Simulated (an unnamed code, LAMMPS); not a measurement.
# A ladder of settings on Ca2+ FSI- in a fluorinated ether (TTE) and sulfolane at 330 K (167 atoms), part 2 of 3

Aim: see how far forces, energy, pressure and gap of Ca2+ FSI- in a fluorinated ether (TTE) and sulfolane at 330 K (167 atoms) move when the settings change, and what each change costs. A setting counts as converged where the r.m.s. difference of forces stays under 1 % of the r.m.s. force.

unnamed code; Kohn-Sham DFT, PBE+D3(BJ), PAW (set soft_2), plane waves.

The cell: 32 F, 35 C, 29 O, 52 H, 13 S, 4 N and 2 Ca. The network of contacts between molecules at the start is that of the classical potential that made the cell. The density was typed from a rule of thumb and may lie off the real one at this temperature. Only the Γ point is sampled in the main run, in a cell whose shortest periodic width is 13 Å.

So far. Step 4 (Cutoff 500 eV): Forces differ from the reference by 3.5 meV/Å r.m.s., 0.36 % of their size, within a tolerance of 1 %; the energy by -3.1 meV/atom.

### Step 5. Functional BLYP+D3(BJ)

BLYP pairs Becke exchange with LYP correlation, a common choice for molecules and liquids; it tends to underbind solids. Besides, the parameters of the dispersion term change with the functional.

This step: Kohn-Sham DFT, BLYP+D3(BJ), PAW (set soft_2), plane waves (unnamed code).

Input file input.yaml:

```yaml
crystal:
  lattice:
    - [12.97678, 0.0, 0.0]
    - [0.0, 12.97678, 0.0]
    - [0.0, 0.0, 12.97678]
  atoms:
    [... the 167 atom lines of step 3 ...]
kpoints:
  mp_grid: { grid: [1, 1, 1] }
hamiltonian:
  xc: blyp
  dispersion: d3bj
scf:
  occupations: { method: fixed }
output:
  forces: true
  stress: true
  populations: true
  dos:
    method: { smearing: { sigma: 0.08 } }
    de: 0.1
    projected: { site_lists: { C: [C], Ca: [Ca], F: [F], H: [H], "N": ["N"] } }
  eigenvalues: true
```

Launch:

```sh
> dft run input.yaml --threads 4 --pin off --max-ram 8192MiB --backend cpu --events-out ev --progress --plain --runs-dir out
```

Numbers of over 12 decimals in the logs are rounded to 6 here.

The program printed:

```text
[...]
Crystal: 167 atoms, lattice volume = 2185.248 Å³
Basis set: ecut = 420 eV, 42931 PW (Γ), exchange–correlation on 180×180×180 points (8 copies of the dense FFT grid, shifted against one another)
Bands: 521, of which v1, the nominal top of the filled ones, is band 354 counted from 1 (353 counted from 0)
Symmetry: 1 space group operations
[...]
k-points: 1
[...]
SCF iter   1: F=—  HF=-72582.027520 eV  |F-HF|=—  |Δ(HF+E_count)|=         —  Δρ=1.66e-1  dr2=2.75e2  ethr=1.77e-3  ⟨swp⟩=12.0  Hψ=5781  notcnv=0  defer=163
[...]
SCF iter  16: F=—  HF=-69043.740518 eV  |F-HF|=—  |Δ(HF+E_count)|=   4.28e-7  Δρ=3.38e-6  dr2=2.39e-7  ethr=1.54e-10  ⟨swp⟩=4.0  Hψ=712  notcnv=0  defer=165
SCF iter  17: F=-69043.740518 eV  HF=-69043.740518 eV  |F-HF|=6.56e-9  |Δ(HF+E_count)|=   7.68e-8  Δρ=1.47e-6  dr2=4.92e-8  ethr=1.41e-11  ⟨swp⟩=27.0  Hψ=5172  notcnv=0
SCF 1 converged in 17 iterations: F = -69043.740518 eV  dr2 = 4.92e-8
[...]
SCF converged after 17 iterations
Free energy (F): -69043.740518 eV
[...]
Internal energy: -69043.740518 eV  (E = F + TS)
E sigma→0 (E₀):  -69043.740518 eV
Fermi energy:    -0.181302 eV
[...]
Σ components = -69043.740518   (vs F -69043.740518, Δ=0.00e0)
--- Forces (eV/Å), atoms counted from 1 ---
  atom   1  F     -0.32907069    -0.83391620     1.60532689
  atom   2  C      1.69670032    -1.24271068    -0.94827489
  atom   3  F     -0.56516318     1.27032714     0.07445932
  atom   4  C     -0.63625759     1.01896044     2.28729178
[...]
atom 167  Ca    -0.30470310     0.01466395     0.37996347
  max |Σ_I F_I| component: 8.00e-5 eV/Å
--- Stress (GPa, compression-positive) ---
        2.054193      -0.391418      -0.053599
       -0.391418       3.228943       0.041329
       -0.053599       0.041329       2.357442
  P = ⅓ Tr σ = 2.5469 GPa (25.469 kbar)
--- Band table (eV) ---
[...]
--- Löwdin populations: 167 sites ---
  site symbol       q [e]
     0      F      7.2308
     1      C      3.5178
     2      F      7.2644
[...]
166     Ca      8.2710
  spilling = 0.015504 (of n_electrons = 708.000000)
```

It took 76 s on 4 threads of Arm Neoverse V2, shared host; peak memory 3.3 GiB.

Forces differ from the reference by 159 meV/Å r.m.s., 16 % of their size; the pressure by +0.67 GPa and the gap by +0.015 eV. It took 76 s and 17 cycles; the reference's time can't be set against it, since the two runs asked for unlike analyses.

### Step 6. Cutoff 300 eV

The basis is cut, and this run measures the price in accuracy. It goes from 420 to 300 eV.

This step: Kohn-Sham DFT, PBE+D3(BJ), PAW (set soft_2), plane waves (unnamed code).

input.yaml, as its differences from that of step 5:

```diff
@@ -10,3 +10,3 @@
 hamiltonian:
-  xc: blyp
+  xc: pbe
   dispersion: d3bj
@@ -23 +23,3 @@
   eigenvalues: true
+basis:
+  ecutwfc: "300 eV"
```

The program printed:

```text
Warning: basis.ecutwfc = 300 eV is below the records' recommended 420 eV, and the density's cutoff is lower with it unless basis.ecutrho_ratio is high enough to keep the records' density cutoff: compare with a run at a higher cutoff
[...]
Crystal: 167 atoms, lattice volume = 2185.248 Å³
Basis set: ecut = 300 eV, 25677 PW (Γ), exchange–correlation on 150×150×150 points (8 copies of the dense FFT grid, shifted against one another)
Bands: 521, of which v1, the nominal top of the filled ones, is band 354 counted from 1 (353 counted from 0)
Symmetry: 1 space group operations
[...]
k-points: 1
[...]
SCF iter   1: F=—  HF=-68762.035546 eV  |F-HF|=—  |Δ(HF+E_count)|=         —  Δρ=1.86e-2  dr2=2.42e0  ethr=1.77e-3  ⟨swp⟩=6.0  Hψ=2031  notcnv=0  defer=165
[...]
SCF iter  10: F=-68761.464779 eV  HF=-68761.464779 eV  |F-HF|=1.57e-8  |Δ(HF+E_count)|=   1.63e-7  Δρ=1.95e-6  dr2=6.02e-8  ethr=1.41e-11  ⟨swp⟩=26.0  Hψ=3889  notcnv=0
SCF 1 converged in 10 iterations: F = -68761.464779 eV  dr2 = 6.02e-8
[...]
SCF converged after 10 iterations
Free energy (F): -68761.464779 eV
[...]
Internal energy: -68761.464779 eV  (E = F + TS)
E sigma→0 (E₀):  -68761.464779 eV
Fermi energy:    -0.361090 eV
[...]
--- Forces (eV/Å), atoms counted from 1 ---
  atom   1  F     -0.39621565    -0.74695404     1.52224843
  atom   2  C      1.40894604    -1.32409922    -0.95159190
  atom   3  F     -0.50329257     1.32867852     0.26653986
  atom   4  C     -0.69498046     1.06638185     2.38548055
  atom   5  F     -0.27219118    -1.02428498    -0.09427561
  atom   6  F      0.07141131     0.22195629    -1.28394263
  atom   7  O      1.43193857    -3.03793376    -2.05092547
  atom   8  C     -0.30582982     0.51940283    -0.53246043
  atom   9  C     -0.06795326    -1.86115831    -0.91697527
  atom  10  F     -0.52214747     0.39192184    -0.76302332
  atom  11  F      1.28212282     3.47623830     0.87872567
  atom  12  C      0.10956139    -1.81341260    -0.13150347
  atom  13  F     -0.15397340     0.56382462     0.64540251
  atom  14  F     -0.21117121    -0.50216394     0.95862864
[...]
atom 166  Ca    -0.26436019    -0.39532214    -0.22129423
  atom 167  Ca    -0.34565569     0.06113067     0.39055669
  max |Σ_I F_I| component: 5.72e-4 eV/Å
--- Stress (GPa, compression-positive) ---
        2.031521      -0.373457      -0.013982
       -0.373457       3.172986      -0.090420
       -0.013982      -0.090420       2.324979
  P = ⅓ Tr σ = 2.5098 GPa (25.098 kbar)
--- Band table (eV) ---
[...]
--- Löwdin populations: 167 sites ---
  site symbol       q [e]
     0      F      7.2319
     1      C      3.5279
     2      F      7.2646
[...]
166     Ca      8.2656
  spilling = 0.015067 (of n_electrons = 708.000000)
```

The job ended after 31 s (4 threads; peak memory 2.1 GiB; 2 min of CPU time).

The program notes that the cutoff lies under the one recommended for these potentials.

Forces differ from the reference by 100 meV/Å r.m.s., 10 % of their size, far over a tolerance of 1 %; the energy by +254 meV/atom, the pressure by +0.64 GPa and the gap by -0.0071 eV. The setting is coarser than the default on purpose.

### Step 7. K-mesh 2×2×2

A denser mesh tests the sampling of the Brillouin zone.

input.yaml, the sections that differ from step 6:

```yaml
kpoints:
  mp_grid: { grid: [2, 2, 2] }
output:
  forces: true
  stress: true
  populations: intrinsic
  dos:
    method: { smearing: { sigma: 0.08 } }
    de: 0.1
    projected: { site_lists: { C: [C], Ca: [Ca], F: [F], H: [H], "N": ["N"] } }
  eigenvalues: true
# crystal, hamiltonian, scf: as in step 6
# basis: removed
```

The program printed:

```text
[...]
Crystal: 167 atoms, lattice volume = 2185.248 Å³
Basis set: ecut = 420 eV, 42931 PW (Γ), exchange–correlation on 180×180×180 points (8 copies of the dense FFT grid, shifted against one another)
Bands: 521, of which v1, the nominal top of the filled ones, is band 354 counted from 1 (353 counted from 0)
Symmetry: 1 space group operations
[...]
k-points: 8
[...]
SCF iter   1: F=—  HF=-68804.250471 eV  |F-HF|=—  |Δ(HF+E_count)|=         —  Δρ=6.29e-3  dr2=1.16e0  ethr=1.77e-3  ⟨swp⟩=7.9  Hψ=30628  notcnv=0  defer=1313
[...]
SCF iter  10: F=—  HF=-68803.826147 eV  |F-HF|=—  |Δ(HF+E_count)|=   2.76e-7  Δρ=4.27e-6  dr2=4.33e-7  ethr=2.46e-10  ⟨swp⟩=2.0  Hψ=8296  notcnv=0  defer=1320
SCF iter  11: F=-68803.826147 eV  HF=-68803.826147 eV  |F-HF|=2.01e-8  |Δ(HF+E_count)|=   5.84e-8  Δρ=1.83e-6  dr2=8.70e-8  ethr=1.41e-11  ⟨swp⟩=61.9  Hψ=49215  notcnv=0
SCF 1 converged in 11 iterations: F = -68803.826147 eV  dr2 = 8.70e-8
[...]
SCF converged after 11 iterations
Free energy (F): -68803.826147 eV
[...]
Internal energy: -68803.826147 eV  (E = F + TS)
E sigma→0 (E₀):  -68803.826147 eV
Fermi energy:    -0.360340 eV
[...]
Σ components = -68803.826147   (vs F -68803.826147, Δ=0.00e0)
--- Forces (eV/Å), atoms counted from 1 ---
  atom   1  F     -0.41416718    -0.55752101     1.43171814
  atom   2  C      1.41668128    -1.57071783    -0.98148453
  atom   3  F     -0.45904560     1.39666577     0.36798477
  atom   4  C     -0.89813213     1.13589003     2.33636308
[...]
atom 167  Ca    -0.33976602     0.06007498     0.37217532
  max |Σ_I F_I| component: 2.12e-4 eV/Å
--- Stress (GPa, compression-positive) ---
        1.376806      -0.342824      -0.051922
       -0.342824       2.593489      -0.059686
       -0.051922      -0.059686       1.635492
  P = ⅓ Tr σ = 1.8686 GPa (18.686 kbar)
--- Band table (eV; the first three rows and the last of 8) ---
[...]
--- intrinsic populations: 167 sites ---
  site symbol       q [e]
     0      F      7.2692
     1      C      3.6222
     2      F      7.2986
[...]
166     Ca      8.2712
  spilling = 0.000000 (of n_electrons = 708.000000)
```

It took 11 min on 4 threads; peak memory 6.8 GiB.

The program notes that it cut back its work space to fit the memory limit.

Forces differ from the reference by 0.35 meV/Å r.m.s., 0.036 % of their size, well within a tolerance of 1 %; the energy by +0.26 meV/atom. It took 11 min and 11 cycles; the reference's time can't be set against it, since the two runs asked for unlike analyses.

### Step 8. Accuracy high

The program's preset is set to high. The cutoff stays at 420 eV, so this doesn't test the plane-wave basis.

input.yaml, as its differences from that of step 7:

```diff
@@ -8,3 +8,3 @@
 kpoints:
-  mp_grid: { grid: [2, 2, 2] }
+  mp_grid: { grid: [1, 1, 1] }
 hamiltonian:
@@ -17,3 +17,3 @@
   stress: true
-  populations: intrinsic
+  populations: true
   dos:
@@ -23 +23,2 @@
   eigenvalues: true
+accuracy: high
```

The program printed:

```text
[...]
Crystal: 167 atoms, lattice volume = 2185.248 Å³
Basis set: ecut = 420 eV, 42931 PW (Γ), exchange–correlation on 200×200×200 points (8 copies of the dense FFT grid, shifted against one another)
Bands: 521, of which v1, the nominal top of the filled ones, is band 354 counted from 1 (353 counted from 0)
Symmetry: 1 space group operations
[...]
k-points: 1
[...]
SCF iter   1: F=—  HF=-68804.290391 eV  |F-HF|=—  |Δ(HF+E_count)|=         —  Δρ=6.30e-3  dr2=1.16e0  ethr=1.77e-3  ⟨swp⟩=6.0  Hψ=1970  notcnv=0  defer=165
[...]
SCF iter  13: F=—  HF=-68803.869209 eV  |F-HF|=—  |Δ(HF+E_count)|=   1.36e-8  Δρ=3.97e-7  dr2=3.51e-9  ethr=2.21e-12  ⟨swp⟩=2.0  Hψ=707  notcnv=0
SCF iter  14: F=-68803.869209 eV  HF=-68803.869209 eV  |F-HF|=4.51e-10  |Δ(HF+E_count)|=   1.95e-9  Δρ=1.29e-7  dr2=4.43e-10  ethr=1.00e-12  ⟨swp⟩=5.0  Hψ=1880  notcnv=0
SCF 1 converged in 14 iterations: F = -68803.869209 eV  dr2 = 4.43e-10
[...]
SCF converged after 14 iterations
Free energy (F): -68803.869209 eV
[...]
Internal energy: -68803.869209 eV  (E = F + TS)
E sigma→0 (E₀):  -68803.869209 eV
Fermi energy:    -0.360263 eV
[...]
Σ components = -68803.869209   (vs F -68803.869209, Δ=0.00e0)
--- Forces (eV/Å), atoms counted from 1 ---
  atom   1  F     -0.41409703    -0.55741219     1.43183344
  atom   2  C      1.41769201    -1.57036467    -0.98152810
  atom   3  F     -0.45908153     1.39651835     0.36767219
  atom   4  C     -0.89874427     1.13600548     2.33619678
[...]
atom 167  Ca    -0.33988781     0.05989363     0.37257492
  max |Σ_I F_I| component: 1.32e-5 eV/Å
--- Stress (GPa, compression-positive) ---
        1.381953      -0.343365      -0.052014
       -0.343365       2.598822      -0.059766
       -0.052014      -0.059766       1.641098
  P = ⅓ Tr σ = 1.8740 GPa (18.740 kbar)
--- Band table (eV) ---
[...]
--- Löwdin populations: 167 sites ---
  site symbol       q [e]
     0      F      7.2239
     1      C      3.5367
     2      F      7.2575
[...]
166     Ca      8.2693
  spilling = 0.015439 (of n_electrons = 708.000000)
```

Run time: 60 s. Hardware: 4 threads; peak memory 3.4 GiB; 3.9 min of CPU time.

Forces differ from the reference by 0.011 meV/Å r.m.s., 0.0012 % of their size, well within a tolerance of 1 %.

### Step 9. Functional r2SCAN+D3(BJ) (500 eV)

The meta-GGA r2SCAN uses the kinetic energy density as well as the density and its gradient. Besides, the parameters of the dispersion term change with the functional and the cutoff goes from 420 to 500 eV.

This step: Kohn-Sham DFT, r2SCAN+D3(BJ), PAW (set soft_2), plane waves (unnamed code).

input.yaml, as its differences from that of step 8:

```diff
@@ -10,3 +10,3 @@
 hamiltonian:
-  xc: pbe
+  xc: r2scan
   dispersion: d3bj
@@ -23,2 +23 @@
   eigenvalues: true
-accuracy: high
```

The program printed:

```text
Warning: the engine holds no damping parameters fitted to this dispersion correction and functional, so the run takes those fitted to r2scan beside the three-body term, which d3bj leaves out (hamiltonian.dispersion, under Limitations)
[...]
Crystal: 167 atoms, lattice volume = 2185.248 Å³
Basis set: ecut = 500 eV, 55467 PW (Γ), exchange–correlation on 384×384×384 points (64 copies of the dense FFT grid, shifted against one another)
Bands: 521, of which v1, the nominal top of the filled ones, is band 354 counted from 1 (353 counted from 0)
Symmetry: 1 space group operations
[...]
k-points: 1
[...]
SCF iter   1: F=—  HF=-68969.347126 eV  |F-HF|=—  |Δ(HF+E_count)|=         —  Δρ=1.07e-2  dr2=2.94e0  dr2_τ=1.43e1  ethr=1.77e-3  ⟨swp⟩=6.0  Hψ=2176  notcnv=0  defer=165
[...]
SCF iter  10: F=—  HF=-68968.929030 eV  |F-HF|=—  |Δ(HF+E_count)|=   1.26e-5  Δρ=6.00e-6  dr2=7.69e-7  dr2_τ=8.69e-8  ethr=3.06e-10  ⟨swp⟩=2.0  Hψ=708  notcnv=0  defer=165
SCF iter  11: F=-68968.929033 eV  HF=-68968.929032 eV  |F-HF|=5.79e-7  |Δ(HF+E_count)|=   2.24e-6  Δρ=1.61e-6  dr2=6.85e-8  dr2_τ=6.38e-9  ethr=1.41e-11  ⟨swp⟩=18.0  Hψ=4217  notcnv=0
SCF 1 converged in 11 iterations: F = -68968.929033 eV  dr2 = 6.85e-8
[...]
SCF converged after 11 iterations
Free energy (F): -68968.929033 eV
[...]
Internal energy: -68968.929033 eV  (E = F + TS)
E sigma→0 (E₀):  -68968.929033 eV
Fermi energy:    -0.779023 eV
[...]
Σ components = -68968.929033   (vs F -68968.929033, Δ=0.00e0)
--- Forces (eV/Å), atoms counted from 1 ---
  atom   1  F     -0.64818741    -0.27199211     1.22759052
  atom   2  C      1.62356006    -1.77994790    -1.07446160
  atom   3  F     -0.39855689     1.58414136     0.81273987
  atom   4  C     -1.17956405     1.16825831     2.35700457
[...]
atom 167  Ca    -0.32695144     0.08248025     0.35234927
  max |Σ_I F_I| component: 4.40e-4 eV/Å
--- Stress (GPa, compression-positive) ---
       -1.235769      -0.351140      -0.121070
       -0.351140       0.209125       0.005078
       -0.121069       0.005077      -0.923534
  P = ⅓ Tr σ = -0.6501 GPa (-6.501 kbar)
--- Band table (eV) ---
[...]
--- Löwdin populations: 167 sites ---
  site symbol       q [e]
     0      F      7.2396
     1      C      3.5058
     2      F      7.2719
[...]
166     Ca      8.2564
  spilling = 0.015461 (of n_electrons = 708.000000)
```

Run time: 2.1 min. Hardware: 4 threads; peak memory 6.2 GiB; 8.2 min of CPU time.

Notices of the run: dispersion damping borrowed; published levels not confirmed.

Forces differ from the reference by 258 meV/Å r.m.s., 27 % of their size; the pressure by -2.5 GPa and the gap by +0.56 eV. It took 2.1 min and 11 cycles; the reference's time can't be set against it, since the two runs asked for unlike analyses.

### Step 10. All settings compared

Differences are against the plane-wave reference (Kohn-Sham DFT, PBE+D3(BJ), PAW (set soft_2), plane waves), whose r.m.s. force component is 0.969 eV/Å. Energies are set beside the reference only for runs with its functional, potentials and electron count. The program adds a Pulay correction for the finite basis to its stress, so pressure follows the cutoff otherwise than in a code without one. Times are for 4 threads of Arm Neoverse V2, shared host. The reference's time includes grids, which some other runs skip.

```tsv
run	Δ force, r.m.s. (meV/Å)	share of r.m.s. force (%)	Δ energy (meV/atom)	Δ pressure (GPa)	Δ gap (eV)	cycles	time	host memory (GiB)
reference	-	-	-	-	-	11	50 s	3.3
cutoff 500 eV	3.48	0.360	-3.11	-0.0066	5.0e-4	11	60 s	4.0
functional BLYP+D3(BJ)	159	16.4	-	0.673	0.0153	17	76 s	3.3
cutoff 300 eV	100	10.4	254	0.636	-0.0071	10	31 s	2.1
k-mesh 2×2×2	0.352	0.0364	0.258	-0.0054	-2.0e-4	11	11 min	6.8
accuracy high	0.011	0.0012	0	0	0	14	60 s	3.4
functional r2SCAN+D3(BJ) (500 eV)	258	26.6	-	-2.52	0.560	11	2.1 min	6.2
```

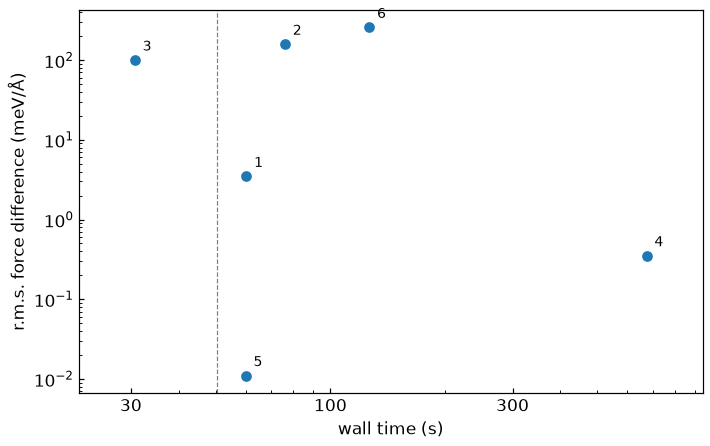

Force difference from the reference against wall time; the dashed line marks the reference's time. Points: 1 cutoff 500 eV; 2 functional BLYP+D3(BJ); 3 cutoff 300 eV; 4 k-mesh 2×2×2; 5 accuracy high; 6 functional r2SCAN+D3(BJ) (500 eV).

(Continued in part 3 of 3.)

[Logs are printed without paths, hosts, clocks, repeated set-up lines and the standing remarks that a program may print on its own settings, such as how far it seeks lower states.]

[Hosts, paths, dates, database ids (printed as entryN), source tags and the programs' standing remarks are cut or masked in the printed files.]
